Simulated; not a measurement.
## The black phosphorene bilayer (AB) between two gates

Wanted: Fermi level and gate voltage of the black phosphorene bilayer (AB) as it is charged.

Method: plane-wave DFT, PBE-D3(BJ), built-in PAW.

## (1) The starting structure

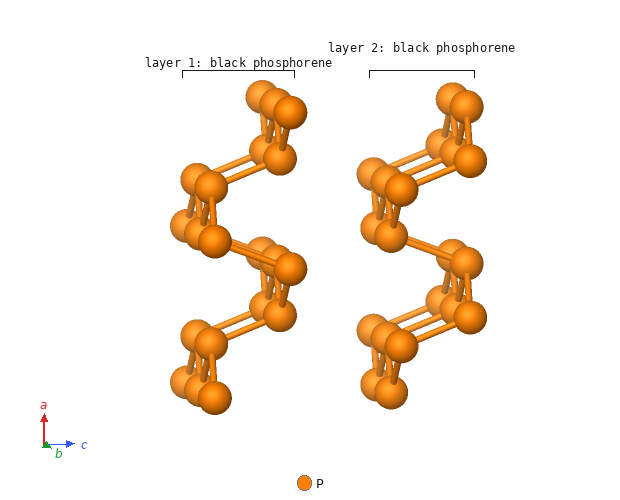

The starting structure, seen from the side, with the c axis across the page (phosphorus orange). 2×2×1 cells are drawn. Some periodic images of atoms are drawn too.

The cell holds 8 atoms: 8 P. Its edges and angles: a = 4.620 Å, b = 3.300 Å, c = 46.380 Å, α = 90.0°, β = 90.0°, γ = 90.0°. Regions: layer 1: black phosphorene, 4 atoms (4 P); layer 2: black phosphorene, 4 atoms (4 P). Vacuum lies along c.

## (2) Relaxation

The starting cell is a guess, so the in-plane lattice and the atoms are relaxed first, with the slab cut off from its images along the normal.

input.yaml

```yaml
crystal:
  lattice:
    - [4.62, 0.0, 0.0]
    - [0.0, 3.3, 0.0]
    - [0.0, 0.0, 46.380000001]
  atoms:
    - { symbol: P, position: [0.09, 0.0, 0.4172056921] }
    - { symbol: P, position: [0.41, 0.5, 0.4193617939] }
    - { symbol: P, position: [0.91, 0.0, 0.4655023717] }
    - { symbol: P, position: [0.59, 0.5, 0.46334627] }
    - { symbol: P, position: [0.09, 0.5, 0.5344976283] }
    - { symbol: P, position: [0.41, 0.0, 0.53665373] }
    - { symbol: P, position: [0.91, 0.5, 0.5827943079] }
    - { symbol: P, position: [0.59, 0.0, 0.5806382061] }
  periodic: [true, true, false]
kpoints:
  mp_grid: { grid: [8, 10, 1] }
hamiltonian:
  xc: pbe
  dispersion: d3bj
scf:
  occupations: { method: fermi_dirac, width: 0.05 }
  convergence: { dr2_threshold: 1.0e-09 }
relax:
  f_tol: 0.004
  max_steps: 90
  cell: {}
output:
  write_potential: true
  write_density: true
  volumetric_format: npy
```

The run is started by

```bash
$ dft run input.yaml --threads 4 --pin off --max-ram 6144MiB --backend cpu --events-out ev --progress --plain --runs-dir out
```

Numbers of over 12 decimals in the logs are rounded to 6 here.

Output:

```text
Warning: relax.cell: scf.convergence.dr2_threshold = 1e-9 eV is looser than the 2.55932515685e-10 eV advised for a relaxation that steers and ends on the stress (1e-10 eV for each atom of the cell: 8, times the square of relax.cell.stress_2d_tol = 0.05 N/m over 17.7 Å (the atoms' height at the walk's start and 5 Å past either face), 2.828e-2 GPa, over a crystal's default 0.05). What an SCF threshold leaves in a stress goes as its square root, and in the free energy as the threshold itself, and one threshold admits the most on a small cell: [figures from the program's tests cut] Set scf.convergence.dr2_threshold to 2.55932515685e-10 eV or tighter. [rest of the remark cut]
Engine: dft, aarch64-unknown-linux-gnu
Pseudopotentials: kind: paw
Pseudopotential: P, paw, valence charge 5, recommended cutoff 420 eV (normal), P.paw
Functional definition: PBE
  parameter kappa = 0.804
  parameter beta = 0.066725
  exchange = pbe_x(kappa = kappa, mu = beta*pi^2/3)
  correlation = pbe_c(beta = beta)
Crystal: 8 atoms, lattice volume = 707.109 Å³
Basis set: ecut = 420 eV, 13979 PW (Γ), exchange–correlation on 64×48×640 points (8 copies of the dense FFT grid, shifted against one another)
Bands: 28, of which v1, the nominal top of the filled ones, is band 20 counted from 1 (19 counted from 0)
Symmetry: 4 space group operations
Space group: P21/m (ITA 11), of the structure as read, at distance tolerance 8.9e-5 Å
k-points: 30 of 80
Non-local potential: P, projectors of the file, l = 0: 2, l = 1: 2, l = 2: 2
PAW form: soft (Blöchl's): semilocal exchange-correlation on the pseudo side does not see the compensation charge
PAW one-centre angular grid: P, 110 points (default); XC on 64 Gauss nodes
Initial density: superposition of atomic densities (neutral atoms: chi_scale 0, normalization atom), corrected by the library's trained network
Initial wavefunctions: pseudopotential atomic-orbital guess
Functional: x = pbe(κ = 0.804, μ = 0.219515), c = pbe(β = 0.066725)
SCF iter   1: F=—  HF=-6047.422332 eV  |F-HF|=—  |Δ(HF+E_count)|=         —  Δρ=1.37e-3  dr2=1.18e-1  ethr=1.77e-3  ⟨swp⟩=13.3  Hψ=7123  notcnv=0
preconditioner: auto → Resta (q_TF=auto, 1.690 Å⁻¹)  ε∞=2.0  [insulator: Δε(μ)=0.340 eV  Ē_g=8.734 eV  σ=0.050 eV  W_gap=0.94  n_scr=54 (ndim 8)  ℏωp=8.8 eV  f_vac=0.741  D(μ)=0.05/eV (n_scr^D=0)  ε∞_Penn≈2.0  vacuum switching on, ρ_ref=5.5e-3 e/Å³]
SCF iter   2: F=—  HF=-6047.428593 eV  |F-HF|=—  |Δ(HF+E_count)|=   6.26e-3  Δρ=1.65e-3  dr2=1.84e-1  ethr=2.96e-4  ⟨swp⟩=4.6  Hψ=2045  notcnv=0  defer=46
SCF iter   3: F=—  HF=-6047.407610 eV  |F-HF|=—  |Δ(HF+E_count)|=   2.10e-2  Δρ=5.95e-4  dr2=4.99e-3  ethr=2.96e-4  ⟨swp⟩=2.9  Hψ=1295  notcnv=0  defer=46
SCF iter   4: F=—  HF=-6047.407748 eV  |F-HF|=—  |Δ(HF+E_count)|=   1.39e-4  Δρ=1.62e-4  dr2=6.89e-4  ethr=1.25e-5  ⟨swp⟩=3.3  Hψ=1691  notcnv=0  defer=46
SCF iter   5: F=—  HF=-6047.407704 eV  |F-HF|=—  |Δ(HF+E_count)|=   4.40e-5  Δρ=6.76e-5  dr2=4.05e-5  ethr=1.72e-6  ⟨swp⟩=2.7  Hψ=1382  notcnv=0  defer=46
SCF iter   6: F=—  HF=-6047.407692 eV  |F-HF|=—  |Δ(HF+E_count)|=   1.27e-5  Δρ=2.09e-5  dr2=7.79e-6  ethr=1.01e-7  ⟨swp⟩=3.0  Hψ=1822  notcnv=0  defer=46
SCF iter   7: F=—  HF=-6047.407691 eV  |F-HF|=—  |Δ(HF+E_count)|=   1.34e-7  Δρ=5.21e-6  dr2=4.71e-7  ethr=1.95e-8  ⟨swp⟩=2.8  Hψ=1576  notcnv=0  defer=46
SCF iter   8: F=—  HF=-6047.407753 eV  |F-HF|=—  |Δ(HF+E_count)|=   6.11e-5  Δρ=1.54e-6  dr2=2.26e-8  ethr=1.18e-9  ⟨swp⟩=3.1  Hψ=1687  notcnv=0  defer=46
SCF iter   9: F=-6047.407753 eV  HF=-6047.407753 eV  |F-HF|=9.17e-10  |Δ(HF+E_count)|=   2.29e-8  Δρ=2.06e-7  dr2=2.62e-10  ethr=2.50e-12  ⟨swp⟩=10.1  Hψ=7865  notcnv=0
SCF 1 converged in 9 iterations: F = -6047.407753 eV  dr2 = 2.62e-10
  greatest PAW one-centre occupation: 0.815 electrons in one spin orbital (limit 2), on the P atom at site 4 (counted from 0), in its partial waves of l = 0
relax step   1: F+E_penalty+E_count = -6047.40775255 eV  Δ(F+E_penalty+E_count) = +0.000e0 eV  max|allowed force component| = 1.075e0 eV/Å  Δτ_max = 0.0000 Å  P = -2.374 N/m  Ω = 707.109 Å³  fix = [c, alpha, beta]  reactions: c +0.000 N/m; beta +0.000 N/m/rad  (9 SCF iters, accepted)
Crystal: 8 atoms, lattice volume = 688.422 Å³
Basis set: ecut = 420 eV, 13579 PW (Γ), exchange–correlation on 64×48×640 points (8 copies of the dense FFT grid, shifted against one another)
Initial density: handed on by an earlier stage of this run
Initial wavefunctions: those handed on with the density
iter 1 solved again at ethr=5.26e-4 eV; its pass at ethr=3.10e-3 eV (dr2=2.11e-1 eV) is discarded
SCF iter   1: F=—  HF=-6047.622468 eV  |F-HF|=—  |Δ(HF+E_count)|=         —  Δρ=5.97e-3  dr2=2.12e-1  ethr=5.26e-4  ⟨swp⟩=2.2  Hψ=8149  notcnv=0
preconditioner: auto → LDOS  [insulator: Δε(μ)=0.304 eV  Ē_g=8.843 eV  σ=0.050 eV  W_gap=0.91  n_scr=54 (ndim 8)  ℏωp=9.0 eV  f_vac=0.744  D(μ)=0.08/eV (n_scr^D=2)  ε∞_Penn≈2.0  β→1.0]
SCF iter   2: F=—  HF=-6047.619179 eV  |F-HF|=—  |Δ(HF+E_count)|=   3.29e-3  Δρ=2.87e-3  dr2=2.05e-1  ethr=5.26e-4  ⟨swp⟩=4.3  Hψ=2159  notcnv=0  defer=1
SCF iter   3: F=—  HF=-6047.585819 eV  |F-HF|=—  |Δ(HF+E_count)|=   3.34e-2  Δρ=1.32e-3  dr2=1.08e-1  ethr=5.13e-4  ⟨swp⟩=4.6  Hψ=2042  notcnv=0  defer=26
SCF iter   4: F=—  HF=-6047.573544 eV  |F-HF|=—  |Δ(HF+E_count)|=   1.23e-2  Δρ=4.52e-4  dr2=3.82e-3  ethr=2.69e-4  ⟨swp⟩=3.4  Hψ=1492  notcnv=0  defer=34
SCF iter   5: F=—  HF=-6047.572193 eV  |F-HF|=—  |Δ(HF+E_count)|=   1.35e-3  Δρ=1.25e-4  dr2=2.33e-4  ethr=9.56e-6  ⟨swp⟩=3.4  Hψ=1816  notcnv=0  defer=34
SCF iter   6: F=—  HF=-6047.572169 eV  |F-HF|=—  |Δ(HF+E_count)|=   2.44e-5  Δρ=3.71e-5  dr2=1.06e-5  ethr=5.81e-7  ⟨swp⟩=2.9  Hψ=1623  notcnv=0  defer=34
SCF iter   7: F=—  HF=-6047.572196 eV  |F-HF|=—  |Δ(HF+E_count)|=   2.70e-5  Δρ=7.39e-6  dr2=5.89e-7  ethr=2.64e-8  ⟨swp⟩=2.7  Hψ=1663  notcnv=0  defer=34
SCF iter   8: F=—  HF=-6047.572255 eV  |F-HF|=—  |Δ(HF+E_count)|=   5.92e-5  Δρ=1.98e-6  dr2=4.23e-8  ethr=1.47e-9  ⟨swp⟩=3.2  Hψ=1802  notcnv=0  defer=34
SCF iter   9: F=—  HF=-6047.572255 eV  |F-HF|=—  |Δ(HF+E_count)|=   2.72e-8  Δρ=7.00e-7  dr2=4.16e-9  ethr=1.06e-10  ⟨swp⟩=2.9  Hψ=1580  notcnv=0  defer=34
SCF iter  10: F=-6047.572255 eV  HF=-6047.572255 eV  |F-HF|=1.83e-9  |Δ(HF+E_count)|=   7.25e-9  Δρ=2.44e-7  dr2=4.34e-10  ethr=2.50e-12  ⟨swp⟩=12.0  Hψ=7000  notcnv=0
SCF 2 converged in 10 iterations: F = -6047.572255 eV  dr2 = 4.34e-10
  greatest PAW one-centre occupation: 0.813 electrons in one spin orbital (limit 2), on the P atom at site 7 (counted from 0), in its partial waves of l = 0
[...]
relax step   4: F+E_penalty+E_count = -6047.70646108 eV  Δ(F+E_penalty+E_count) = -2.236e-2 eV  max|allowed force component| = 2.989e-1 eV/Å  Δτ_max = 0.1950 Å  P = +0.410 N/m  Ω = 674.434 Å³  energy of the carried Pulay correction = +9.453e-4 eV  fix = [c, alpha, beta]  reactions: c -0.000 N/m; beta +0.000 N/m/rad  (10 SCF iters, accepted)
[...]
relax step   5: F+E_penalty+E_count = -6047.74107763 eV  Δ(F+E_penalty+E_count) = -3.462e-2 eV  max|allowed force component| = 8.389e-2 eV/Å  Δτ_max = 0.0868 Å  P = +0.464 N/m  Ω = 655.448 Å³  energy of the carried Pulay correction = +1.515e-3 eV  fix = [c, alpha, beta]  reactions: c -0.000 N/m; beta -0.000 N/m/rad  (9 SCF iters, accepted)
[...]
relax step   6: F+E_penalty+E_count = -6047.74747156 eV  Δ(F+E_penalty+E_count) = -6.394e-3 eV  max|allowed force component| = 4.983e-2 eV/Å  Δτ_max = 0.0398 Å  P = +0.115 N/m  Ω = 662.808 Å³  energy of the carried Pulay correction = +1.293e-3 eV  fix = [c, alpha, beta]  reactions: c +0.000 N/m; beta -0.000 N/m/rad  (10 SCF iters, accepted)
[...]
relax step   7: F+E_penalty+E_count = -6047.74792665 eV  Δ(F+E_penalty+E_count) = -4.551e-4 eV  max|allowed force component| = 1.398e-2 eV/Å  Δτ_max = 0.0074 Å  P = -0.035 N/m  Ω = 662.647 Å³  energy of the carried Pulay correction = +1.297e-3 eV  fix = [c, alpha, beta]  reactions: c -0.000 N/m; beta +0.000 N/m/rad  (8 SCF iters, accepted)
[...]
relax step   8: F+E_penalty+E_count = -6047.74797065 eV  Δ(F+E_penalty+E_count) = -4.400e-5 eV  max|allowed force component| = 1.476e-3 eV/Å  Δτ_max = 0.0022 Å  P = -0.000 N/m  Ω = 662.448 Å³  energy of the carried Pulay correction = +1.303e-3 eV  fix = [c, alpha, beta]  reactions: c +0.000 N/m; beta +0.000 N/m/rad  (7 SCF iters, accepted)
Basis set: ecut = 420 eV, 12963 PW (Γ), exchange–correlation on 60×48×640 points (8 copies of the dense FFT grid, shifted against one another)
Initial wavefunctions: pseudopotential atomic-orbital guess (no wavefunctions were taken with the density)
iter 1 solved again at ethr=4.41e-7 eV; its pass at ethr=3.10e-3 eV (dr2=1.77e-4 eV) is discarded
SCF iter   1: F=—  HF=-6047.747326 eV  |F-HF|=—  |Δ(HF+E_count)|=         —  Δρ=1.73e-5  dr2=1.81e-7  ethr=4.41e-7  ⟨swp⟩=5.4  Hψ=11037  notcnv=0
eigensolver tolerance schedule: the retry pair's looser diagonalisation over-reported the residual by 972.12 of it (diagonalisation noise at 0.16 of the residual, at the tolerance the schedule requests for it); recorded, not acted on — ethr = c·dr2/N_el stays at c = 1.0e-1
SCF iter   2: F=—  HF=-6047.747332 eV  |F-HF|=—  |Δ(HF+E_count)|=   6.62e-6  Δρ=1.65e-6  dr2=4.97e-8  ethr=4.53e-10  ⟨swp⟩=4.8  Hψ=2780  notcnv=0
SCF iter   3: F=—  HF=-6047.747332 eV  |F-HF|=—  |Δ(HF+E_count)|=   4.55e-9  Δρ=1.66e-6  dr2=7.00e-8  ethr=1.24e-10  ⟨swp⟩=3.4  Hψ=1927  notcnv=0
SCF iter   4: F=-6047.747332 eV  HF=-6047.747332 eV  |F-HF|=1.73e-10  |Δ(HF+E_count)|=   1.46e-8  Δρ=2.29e-7  dr2=7.32e-10  ethr=2.50e-12  ⟨swp⟩=16.0  Hψ=9181  notcnv=0
SCF 9 converged in 4 iterations: F = -6047.747332 eV  dr2 = 7.32e-10
relax step   9: F+E_penalty+E_count = -6047.74733229 eV  Δ(F+E_penalty+E_count) = +6.384e-4 eV  max|allowed force component| = 1.446e-3 eV/Å  Δτ_max = 0.0000 Å  P = -0.009 N/m  Ω = 662.448 Å³  fix = [c, alpha, beta]  reactions: c -0.000 N/m; beta +0.000 N/m/rad  stress off target by 1.72e-2 N/m on what of the cell is left free  SCF on the basis re-selected at this cell (its energy is not comparable with the rows above)  (4 SCF iters)
basis re-selected at this cell: Δ(F+E_penalty+E_count) = +6.384e-4 eV, ΔP = -0.009 N/m vs the last step (what re-selecting the basis moved, of the pressure what is left beyond the Pulay correction that the steps carried, after the strain that the cell walked since its last selection, with what the two solves' SCF thresholds leave and, on support functions, any second-order correction that the steps lacked; it is no measure of the basis error at this ecutwfc). The dense FFT grid was sized anew with the basis: this SCF ran on 30×24×320 points, the steps before it on 32×24×320, so part of this shift can come from that change (see relax.cell in the input reference). [rest of the remark cut]
WARN: The output density's exchange-correlation potential varies sharply where the density is thin. Do not read a vacuum level from v_tot or v_xc, or from such a field of the output density. On a cell that repeats whose density bears no net charge and no dipole along the vacuum's axis use v_es (v_loc + v_h of the components); under efield.dipole_correction with no amplitude use v_es + v_field, which holds any externa [...]
SCF converged after 4 iterations
Free energy (F): -6047.747332 eV
Harris-Foulkes:  -6047.747332 eV  (|F-HF|=1.73e-10)
Internal energy: -6047.744532 eV  (E = F + TS)
E sigma→0 (E₀):  -6047.745932 eV
Entropy (-TS):   -0.002800 eV (-0.350 meV/atom)
Fermi energy:    -4.367081 eV
--- Per-component energies (eV) ---
  E_band       = -447.093645
  E_kinetic    = 561.718706
  E_local      = -85106.556728  (includes V_loc(G=0)·N_el)
  E_nonlocal   = 271.505070
  E_hartree    = 42185.580182
  E_xc         = -490.821707
  E_vxc        = -484.656762  (∫ρ·V_xc dr)
  E_paw        = -4554.686006  (= ΣΔE_a)
  E_vpaw       = -60.266370  (= ΣTr[D̂ρ^β])
  E_aug_tail   = 0.000025  (compensation charges beyond the density's cutoff)
  E_ewald      = 41088.044421
  E_disp       = -2.528495  (pairwise vdW)
  E_smearing   = -0.002800  (= −TS)
  E_closure    = 0.000000  (closes the sum)
  Σ components = -6047.747332   (vs F -6047.747332, Δ=0.00e0)
--- Forces (eV/Å), atoms counted from 1 ---
  atom   1  P     -0.00144555     0.00000000    -0.00042270
  atom   2  P      0.00127107     0.00000000    -0.00027414
  atom   3  P     -0.00140084     0.00000000     0.00090206
  atom   4  P      0.00104410     0.00000000     0.00108509
  atom   5  P      0.00140084     0.00000000    -0.00090206
  atom   6  P     -0.00104410     0.00000000    -0.00108509
  atom   7  P      0.00144555     0.00000000     0.00042270
  atom   8  P     -0.00127107     0.00000000     0.00027414
  max |Σ_I F_I| component: 2.17e-19 eV/Å
--- 2D stress c σ (N/m, compression-positive) ---
       -0.017193       0.000000      -0.000000
        0.000000      -0.001718       0.000000
       -0.000000       0.000000      -0.000000
  P = ½ c Tr σ = -0.0095 N/m
--- Band table (eV; the first three rows and the last of 30) ---
  k-point 0: bands = [... 16 lower, -6.7034, -6.6601, -5.3952, -4.4049, -4.3129, -3.6325, -3.6202, -3.3201, ... 4 higher]
  k-point 1: bands = [... 16 lower, -7.1197, -6.6287, -5.3381, -4.5199, -4.2053, -3.5299, -2.6728, -2.4076, ... 4 higher]
  k-point 2: bands = [... 16 lower, -6.9684, -6.4584, -5.4240, -4.9982, -3.9102, -3.5620, -3.0021, -2.9641, ... 4 higher]
  k-point 29: bands = [... 16 lower, -6.4687, -6.4687, -6.4607, -6.4607, -2.4847, -2.4847, -2.4753, -2.4753, ... 4 higher]
  the weakly bound empty levels are not read free of the cell's end (no_gap_told)
--- Relaxed structure (8 steps of the walk, 8 accepted, 1 SCFs on fresh bases) ---
  F+E_penalty+E_count = -6047.74733229 eV   max|allowed force component| = 1.446e-3 eV/Å   (the final SCF, on the basis selected at the relaxed cell)
  cell:  # Å, volume = 662.4483 Å³
    - [4.320110, 0.0, 0]
    - [0.0, 3.306179, 0.0]
    - [0, 0.0, 46.380000001]
  atoms:
    - { symbol: P, position: [0.079416, 0.0, 0.421969] }
    - { symbol: P, position: [0.422689, 0.500000, 0.421981] }
    - { symbol: P, position: [0.923399, 0.0, 0.468208] }
    - { symbol: P, position: [0.578653, 0.500000, 0.468222] }
    - { symbol: P, position: [0.076601, 0.500000, 0.531792] }
    - { symbol: P, position: [0.421347, 0.0, 0.531778] }
    - { symbol: P, position: [0.920584, 0.500000, 0.578031] }
    - { symbol: P, position: [0.577311, 0.0, 0.578019] }
```

Elapsed: 2.3 min, on 4 threads of Arm Neoverse V1, shared host; peak memory 1.3 GiB.

The steps of the relaxation:

| step | energy less that of the first step (eV) | largest force component (eV/Å) | volume (Å³) |
| --- | --- | --- | --- |
| 1 | 0.0000 | 1.0746 | 707.11 |
| 2 | -0.1645 | 0.4433 | 688.42 |
| 3 | -0.2764 | 0.1755 | 680.87 |
| 4 | -0.2987 | 0.2989 | 674.43 |
| 5 | -0.3333 | 0.0839 | 655.45 |
| 6 | -0.3397 | 0.0498 | 662.81 |
| 7 | -0.3402 | 0.0140 | 662.65 |
| 8 | -0.3402 | 0.0015 | 662.45 |
| 9* | -0.3396 | 0.0014 | 662.45 |

Relaxation steps marked * repeat the geometry before them on a plane-wave basis chosen anew for their cell, so energy and pressure can jump there.

Forces are held to the 4 operations that the run works with; a distortion that breaks them can't arise in this run.

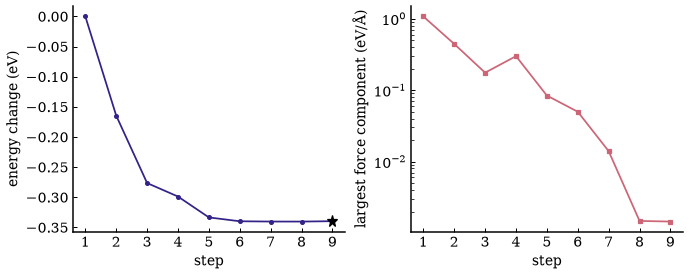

Energy and largest force along the relaxation. Stars mark steps on a basis chosen anew.

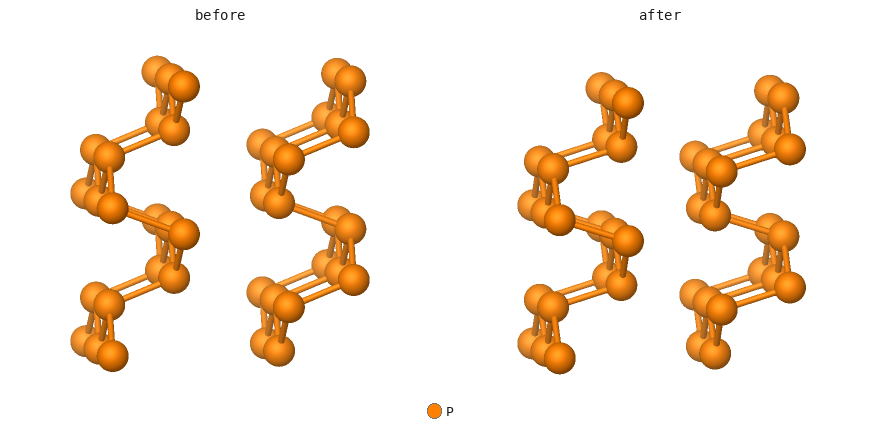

The structure before and after the relaxation, drawn at the same scale.

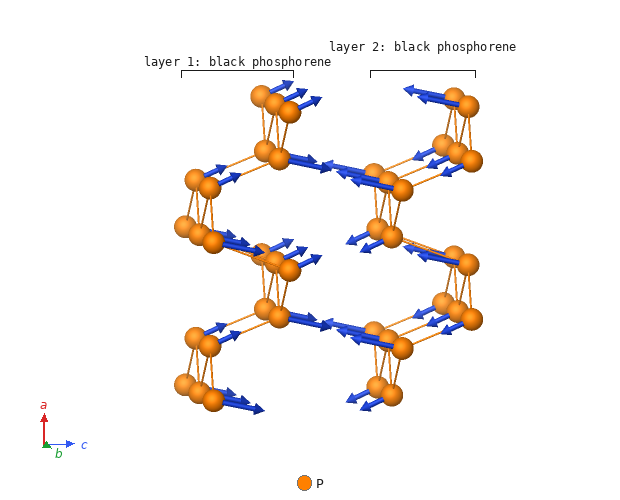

Displacements in the relaxation, exaggerated, measured against the changing cell; the longest in the cell stands for 0.23 Å. 2×2×1 cells are drawn. Some periodic images of atoms are drawn too.

| cell as run | before | after | change |
| --- | --- | --- | --- |
| a (Å) | 4.620 | 4.320 | -6.5 % |
| b (Å) | 3.300 | 3.306 | +0.2 % |

The atoms that moved most (Å, along periodic axes as changes of fractional coordinates times the final cell, across vacuum about the mean position):

| atom | dx | dy | dz | length |
| --- | --- | --- | --- | --- |
| P4 | -0.049 | 0.000 | 0.226 | 0.231 |
| P6 | 0.049 | 0.000 | -0.226 | 0.231 |
| P7 | 0.046 | 0.000 | -0.221 | 0.226 |
| P1 | -0.046 | 0.000 | 0.221 | 0.226 |
| P3 | 0.058 | 0.000 | 0.125 | 0.138 |
| P5 | -0.058 | 0.000 | -0.125 | 0.138 |
| P8 | -0.055 | 0.000 | -0.121 | 0.133 |
| P2 | 0.055 | 0.000 | 0.121 | 0.133 |

The relaxed structure:

```cif
data_structure
_symmetry_space_group_name_H-M 'P 1'
_symmetry_Int_Tables_number 1
_cell_length_a 4.3201
_cell_length_b 3.3062
_cell_length_c 46.3800
_cell_angle_alpha 90.000
_cell_angle_beta 90.000
_cell_angle_gamma 90.000
_cell_volume 662.45
loop_
_atom_site_label
_atom_site_type_symbol
_atom_site_fract_x
_atom_site_fract_y
_atom_site_fract_z
_atom_site_occupancy
P1 P 0.07942 0.00000 0.42197 1
P2 P 0.42269 0.50000 0.42198 1
P3 P 0.92340 0.00000 0.46821 1
P4 P 0.57865 0.50000 0.46822 1
P5 P 0.07660 0.50000 0.53179 1
P6 P 0.42135 0.00000 0.53178 1
P7 P 0.92058 0.50000 0.57803 1
P8 P 0.57731 0.00000 0.57802 1
```

This step gave:

```
energy at zero smearing : -6047.7459 eV
```

The lattice constant a goes from 4.620 to 4.320 Å.

[end of part 1 of 4]

[Logs are printed without paths, hosts, clocks, repeated set-up lines and the standing remarks that a program may print on its own settings, such as how far it seeks lower states.]

[Hosts, paths, dates, database ids (printed as entryN), source tags and the programs' standing remarks are cut or masked in the printed files.]

[Maps of the electrostatic potential energy from the program leave out the sawtooth potential of an applied field or a dipole correction, so their vacuum need not be flat; planar profiles and work functions include it.]
